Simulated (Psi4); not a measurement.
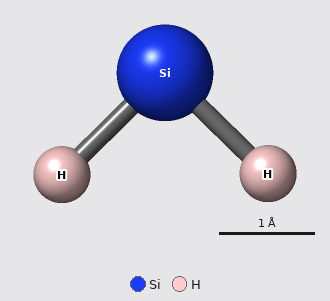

The structure as given in the input (ball-and-stick view, seen on its broad side). Bond lengths as drawn: H–Si 1.53 Å.

## SiH₂: polarizability calculation

The run: polarizability calculation of SiH₂, SMILES [SiH2]. Method and program: B3LYP/cc-pV5Z, RKS (Psi4 1.11).

The geometry comes from this level: PBE0-D4/def2-TZVP.

The input (h2si.inp)
```
memory 1600 mb

molecule {
  0 1
  Si    -0.491200     0.468600    -0.213600
  H      0.840300     0.578600     0.522500
  H     -0.349100    -1.047200    -0.308900
  symmetry c1
}

set {
  basis cc-pV5Z
  puream true
  scf_type df
  dft_radial_points 99
  dft_spherical_points 590
}

properties('b3lyp', properties=['dipole_polarizabilities'])
print_variables()
```

Command:
```bash
psi4 -i h2si.inp -o h2si.out -n 1
```

Log
```
Psi4 1.11 release

   => Loading Basis Set <=

    Name: CC-PV5Z
    Role: ORBITAL
    Keyword: BASIS

         ---------------------------------------------------------
                                   SCF
                              RKS Reference
                        1 Threads,   1525 MiB Core
         ---------------------------------------------------------

  ==> Geometry <==

    Molecular point group: c1
    Full point group: Cs

    Geometry (in Angstrom), charge = 0, multiplicity = 1:

       Center              X                  Y                   Z               Mass
    ------------   -----------------  -----------------  -----------------  -----------------
         SI          -0.053788723294     0.047473989026    -0.000000000000    27.976926534650
         H            1.467596978103     0.158022655166     0.000000000000     1.007825032230
         H            0.025562163477    -1.475886630383    -0.000000000000     1.007825032230

  Running in c1 symmetry.

  Rotational constants: A =      7.86762  B =      7.04414  C =      3.71657 [cm^-1]
  Rotational constants: A = 235865.19038  B = 211177.93898  C = 111419.95372 [MHz]
  Nuclear repulsion =    9.956246036569164

  Charge       = 0
  Multiplicity = 1
  Electrons    = 16
  Nalpha       = 8
  Nbeta        = 8

  ==> Algorithm <==

  SCF Algorithm Type is DF.
  DIIS enabled.
  MOM disabled.
  Fractional occupation disabled.
  Guess Type is SAD.
  Energy threshold   = 1.00e-06
  Density threshold  = 1.00e-06
  Integral threshold = 1.00e-12

  ==> Primary Basis <==

  Basis Set: CC-PV5Z
    Blend: CC-PV5Z
    Number of shells: 53
    Number of basis functions: 205
    Number of Cartesian functions: 270
    Spherical Harmonics?: true
    Max angular momentum: 5

  ==> DFT Potential <==

   => LibXC <=

    Version 7.1.2

   => Composite Functional: B3LYP <=

    B3LYP Hyb-GGA Exchange-Correlation Functional

    Deriv               =              1
    GGA                 =           TRUE
    Meta                =          FALSE

    Exchange Hybrid     =           TRUE
    MP2 Hybrid          =          FALSE

   => Exchange Functionals <=

    0.0800   Slater exchange
    0.7200         Becke 88

   => Exact (HF) Exchange <=

    0.2000               HF

   => Correlation Functionals <=

    0.1900   Vosko, Wilk & Nusair (VWN5_RPA)
    0.8100   Lee, Yang & Parr

   => LibXC Density Thresholds  <==

    XC_HYB_GGA_XC_B3LYP:  1.00E-15

   => Molecular Quadrature <=

    Radial Scheme          =       TREUTLER
    Pruning Scheme         =           NONE
    Nuclear Scheme         =       TREUTLER

    Blocking Scheme        =         OCTREE
    BS radius alpha        =              1
    Pruning alpha          =              1
    Radial Points          =             99
    Spherical Points       =            590
    Total Points           =         169260
    Total Blocks           =           1314
    Max Points             =            256
    Max Functions          =            205
    Weights Tolerance      =       1.00E-15

   => Loading Basis Set <=

    Name: (CC-PV5Z AUX)
    Role: JKFIT
    Keyword: DF_BASIS_SCF

  ==> Integral Setup <==

  DFHelper Memory: AOs need 0.122 GiB; user supplied 0.259 GiB.
  SCF_SUBTYPE=INCORE selected. In-core MEM_DF algorithm will be used.
  Using in-core AOs.

  ==> MemDFJK: Density-Fitted J/K Matrices <==

    J tasked:                   Yes
    K tasked:                   Yes
    wK tasked:                   No
    Memory [MiB]:               265
    Algorithm:                 Core
    Schwarz Cutoff:           1E-12
    Mask sparsity (%):       0.0857
    Fitting Condition:        1E-10

   => Auxiliary Basis Set <=

  Basis Set: (CC-PV5Z AUX)
    Blend: CC-PV5Z-JKFIT
    Number of shells: 77
    Number of basis functions: 347
    Number of Cartesian functions: 491
    Spherical Harmonics?: true
    Max angular momentum: 6

  Cached 100.0% of DFT collocation blocks in 0.858 [GiB].

  Minimum eigenvalue in the overlap matrix is 8.8458392352E-05.
  Reciprocal condition number of the overlap matrix is 1.3404656230E-05.
    Using symmetric orthogonalization.

  ==> Pre-Iterations <==

  SCF Guess: Superposition of Atomic Densities via on-the-fly atomic UHF (no occupation information).

   -------------------------
    Irrep   Nso     Nmo
   -------------------------
     A        205     205
   -------------------------
    Total     205     205
   -------------------------

  ==> Iterations <==

                           Total Energy        Delta E     RMS |[F,P]|

   @DF-RKS iter SAD:  -290.24919483134943   -2.90249e+02   0.00000e+00
   @DF-RKS iter   1:  -290.61485257876132   -3.65658e-01   1.60440e-03 DIIS/ADIIS
   @DF-RKS iter   2:  -290.64162023821694   -2.67677e-02   9.62535e-04 DIIS/ADIIS
   @DF-RKS iter   3:  -290.65185949601869   -1.02393e-02   4.16843e-05 DIIS
   @DF-RKS iter   4:  -290.65189162397121   -3.21280e-05   1.09431e-05 DIIS
   @DF-RKS iter   5:  -290.65189543714342   -3.81317e-06   2.32193e-06 DIIS
   @DF-RKS iter   6:  -290.65189556830268   -1.31159e-07   1.20369e-07 DIIS
  Energy and wave function converged.

  ==> Post-Iterations <==

   Electrons on quadrature grid:
      Ntotal   =   16.0000001390 ; deviation = 1.390e-07

    Orbital Energies [Eh]
    ---------------------

    Doubly Occupied:

       1A    -66.126525     2A     -5.294973     3A     -3.658830
       4A     -3.650198     5A     -3.647636     6A     -0.509429
       7A     -0.330576     8A     -0.247142

    Virtual:

       9A     -0.122183    10A      0.015568    11A      0.029950
      12A      0.082059    13A      0.094052    14A      0.115630
      15A      0.118133    16A      0.149260    17A      0.153485
      18A      0.156694    19A      0.196919    20A      0.235615
      21A      0.291357    22A      0.324930    23A      0.440141
      24A      0.453869    25A      0.455731    26A      0.465529
      27A      0.479440    28A      0.518589    29A      0.530812
      30A      0.597486    31A      0.614505    32A      0.623825
      33A      0.627603    34A      0.632926    35A      0.665263
      36A      0.682212    37A      0.687725    38A      0.749064
      39A      0.749925    40A      0.766899    41A      0.804687
      42A      0.841415    43A      0.858851    44A      0.909810
      45A      1.155062    46A      1.206932    47A      1.255224
      48A      1.263332    49A      1.275467    50A      1.279408
      51A      1.287822    52A      1.299535    53A      1.323684
      54A      1.367027    55A      1.437464    56A      1.442283
      57A      1.446819    58A      1.507818    59A      1.522018
      60A      1.534091    61A      1.561596    62A      1.582205
      63A      1.711939    64A      1.732295    65A      1.826799
      66A      1.858683    67A      1.909260    68A      1.936214
      69A      1.943816    70A      1.964853    71A      1.972399
      72A      1.995077    73A      2.053435    74A      2.116277
      75A      2.128715    76A      2.196577    77A      2.225615
      78A      2.340554    79A      2.423247    80A      2.432648
      81A      2.570808    82A      2.590891    83A      2.741941
      84A      2.825847    85A      2.834550    86A      2.916219
      87A      3.029686    88A      3.048286    89A      3.075931
      90A      3.092225    91A      3.111757    92A      3.160554
      93A      3.178309    94A      3.196580    95A      3.218182
      96A      3.231876    97A      3.303472    98A      3.306520
      99A      3.370788   100A      3.597524   101A      3.602284
     102A      3.625437   103A      3.658317   104A      3.679227
     105A      3.700689   106A      3.716420   107A      3.751255
     108A      3.758276   109A      3.760186   110A      3.789079
     111A      3.877076   112A      3.898512   113A      3.947332
     114A      3.950642   115A      3.966298   116A      4.048153
     117A      4.052217   118A      4.146485   119A      4.532090
     120A      4.549609   121A      4.554693   122A      4.636428
     123A      4.685789   124A      4.686183   125A      4.763532
     126A      4.823478   127A      4.861975   128A      4.863246
     129A      4.868717   130A      4.901807   131A      4.919820
     132A      4.997716   133A      5.129364   134A      5.179567
     135A      5.296457   136A      5.407244   137A      5.424670
     138A      5.733233   139A      5.803252   140A      5.806045
     141A      5.923837   142A      5.978638   143A      6.172380
     144A      6.250615   145A      6.341775   146A      6.479209
     147A      6.544782   148A      6.595116   149A      6.747932
     150A      7.903247   151A      8.037959   152A     12.225004
     153A     12.255131   154A     12.255158   155A     12.260054
     156A     12.275447   157A     12.291842   158A     12.293982
     159A     12.297684   160A     12.301772   161A     12.307768
     162A     12.312366   163A     12.351452   164A     12.358259
     165A     12.366066   166A     12.366498   167A     12.368954
     168A     12.388519   169A     12.418209   170A     12.431102
     171A     12.480757   172A     12.520798   173A     12.526814
     174A     12.580073   175A     12.631669   176A     12.656122
     177A     12.944440   178A     13.041835   179A     13.058117
     180A     13.254841   181A     13.403822   182A     13.448853
     183A     13.468889   184A     13.478184   185A     13.498446
     186A     13.500176   187A     13.550633   188A     13.561282
     189A     13.570267   190A     13.676342   191A     13.819348
     192A     13.885781   193A     13.900178   194A     14.080278
     195A     14.154881   196A     14.655477   197A     14.810215
     198A     14.955876   199A     16.856432   200A     16.872765
     201A     16.898069   202A     17.144050   203A     17.808955
     204A     17.827201   205A     41.026236

    Final Occupation by Irrep:
              A
    DOCC [     8 ]
    NA   [     8 ]
    NB   [     8 ]

  @DF-RKS Final Energy:  -290.65189556830268

   => Energetics <=

    Nuclear Repulsion Energy =              9.9562460365691638
    One-Electron Energy =                -421.8734554239292720
    Two-Electron Energy =                 138.6733649365618248
    DFT Exchange-Correlation Energy =     -17.4080511175043959
    Empirical Dispersion Energy =           0.0000000000000000
    VV10 Nonlocal Energy =                  0.0000000000000000
    Total Energy =                       -290.6518955683026775

Computation Completed

Properties will be evaluated at   0.000000,   0.000000,   0.000000 [a0]

Properties computed using the B3LYP density matrix

 Multipole Moments:

 ------------------------------------------------------------------------------------
     Multipole            Electronic (a.u.)      Nuclear  (a.u.)        Total (a.u.)
 ------------------------------------------------------------------------------------

 L = 1.  Multiply by 2.5417464519 to convert [e a0] to [Debye]
 Dipole X            :         -1.3804097            1.3986185            0.0182087
 Dipole Y            :          1.2183786           -1.2344223           -0.0160436
 Dipole Z            :          0.0000000            0.0000000            0.0000000
 Magnitude           :                                                    0.0242684

 ------------------------------------------------------------------------------------

         ---------------------------------------------------------
                       CPSCF Linear Response Solver
         ---------------------------------------------------------

   ==> Requested Responses <==

    Dipole polarizabilities

   ==> Coupled-Perturbed RKS Solver <==

    Maxiter             =         100
    Convergence         =   1.000E-06
    Number of equations =           3
   -----------------------------------------------------
     Iter   Residual RMS      Max RMS  Remain  Time [s]
   -----------------------------------------------------
    Guess      2.755e+00    3.117e+00       3         6
        1      8.867e-01    1.026e+00       3        12
        2      1.869e-01    2.050e-01       3        18
        3      3.746e-02    4.508e-02       3        24
        4      5.599e-03    7.149e-03       3        32
        5      1.215e-03    1.758e-03       3        40
        6      1.640e-04    2.359e-04       3        45
        7      2.706e-05    4.084e-05       3        53
        8      2.994e-06    4.413e-06       2        61
        9      4.329e-07    5.712e-07       0        67
   -----------------------------------------------------

    Solver has converged.

   ==> Response Properties <==

    => Dipole polarizabilities <=

              X          Y          Z
    ----- ---------- ---------- ----------
      X     37.58396   -0.31357    0.00000
      Y     -0.31357   37.50626   -0.00000
      Z      0.00000   -0.00000   28.55747

	total time  =         83 seconds =       1.38 minutes

  Variable Map:
  ----------------------------------------------------------------------------
  "CURRENT ENERGY"              =>    -290.651895568303
  "CURRENT REFERENCE ENERGY"    =>    -290.651895568303
  "DD SOLVATION ENERGY"         =>       0.000000000000
  "DFT FUNCTIONAL TOTAL ENERGY" =>    -290.651895568303
  "DFT TOTAL ENERGY"            =>    -290.651895568303
  "DFT VV10 ENERGY"             =>       0.000000000000
  "DFT XC ENERGY"               =>     -17.408051117504
  "DIPOLE POLARIZABILITY XX"    =>      37.583964386491
  "DIPOLE POLARIZABILITY XY"    =>      -0.313571605887
  "DIPOLE POLARIZABILITY XZ"    =>       0.000000000000
  "DIPOLE POLARIZABILITY YX"    =>      -0.313571645638
  "DIPOLE POLARIZABILITY YY"    =>      37.506264349169
  "DIPOLE POLARIZABILITY YZ"    =>      -0.000000000000
  "DIPOLE POLARIZABILITY ZX"    =>       0.000000000000
  "DIPOLE POLARIZABILITY ZY"    =>      -0.000000000000
  "DIPOLE POLARIZABILITY ZZ"    =>      28.557472201045
  "GRID ELECTRONS ALPHA"        =>       8.000000069516
  "GRID ELECTRONS BETA"         =>       8.000000069516
  "GRID ELECTRONS TOTAL"        =>      16.000000139032
  "NUCLEAR REPULSION ENERGY"    =>       9.956246036569
  "ONE-ELECTRON ENERGY"         =>    -421.873455423929
  "PCM POLARIZATION ENERGY"     =>       0.000000000000
  "PE ENERGY"                   =>       0.000000000000
  "SCF ITERATION ENERGY"        =>    -290.651895568303
  "SCF ITERATIONS"              =>       6.000000000000
  "SCF TOTAL ENERGY"            =>    -290.651895568303
  "TWO-ELECTRON ENERGY"         =>     138.673364936562
  "XC GRID RADIAL POINTS"       =>      99.000000000000
  "XC GRID SPHERICAL POINTS"    =>     590.000000000000
  "XC GRID TOTAL POINTS"        =>  169260.000000000000

  Array Variable Map:
  ----------------------------------------------------------------------------
  "B3LYP DIPOLE"                =>       0.018208713005 ... 0.000000000000 1 by 3
  "SCF DIPOLE"                  =>       0.018208713005 ... 0.000000000000 1 by 3
  "SCF TOTAL ENERGIES"          =>    -290.249194831349 ... -290.651895568303 1 by 7

    Psi4 run time: 0:01:22.74
```

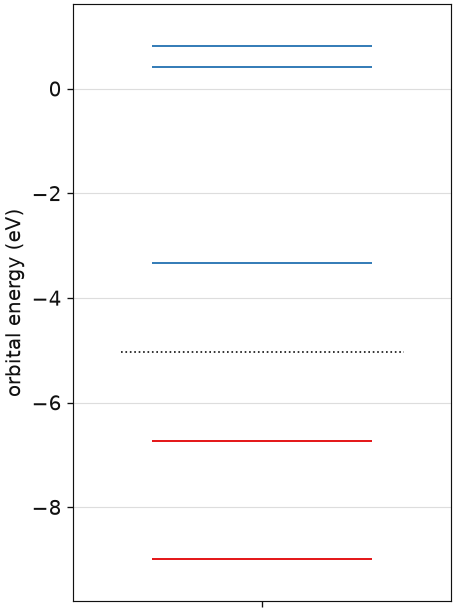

Orbital energies near the frontier; the dotted line parts filled from empty levels, and levels within 0.02 eV of each other stand side by side. Highest filled −6.73 eV, lowest empty −3.32 eV, 3.41 eV apart.

Results in brief

- outcome: converged
- total energy: −290.651896 hartree
- basis functions: 205
- HOMO: −6.73 eV
- LUMO: −3.32 eV
- dipole moment: 0.06 D
- hardware: 1 thread of Intel Xeon (Sapphire Rapids), 16 GiB of memory available, shared host
- wall time: 85 s
- peak memory: 1.5 GiB
